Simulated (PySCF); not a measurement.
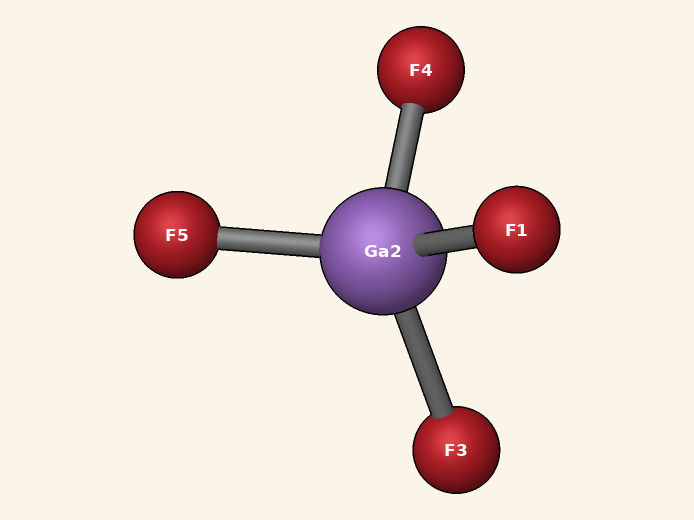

The questions are on isotropic NMR shieldings of the F atoms. Charge −1, singlet. Geometry: a frame of a GFN2-xTB molecular-dynamics simulation, not a minimum. Method: GIAO PBE0/pcSseg-1 NMR shielding, non-relativistic, gas phase (PySCF 2.14.0).

Q: Which F atom is the most shielded (lowest chemical shift)?

A: F5 (385.4 ppm).

Q: Which F atom is the least shielded (highest chemical shift)?

A: F1 (379.7 ppm).

Q: How wide is the range of F shifts?

A: 5.7 ppm.

List the isotropic NMR shieldings of the F atoms.

```tsv
atom	σ (ppm)
F1	379.7
F3	379.9
F4	384.6
F5	385.4
```

Timing: the PBE0/pcSseg-1 NMR shielding run behind this (5 atoms in its input) took 13 s (wall time) on one thread (processor not recorded).
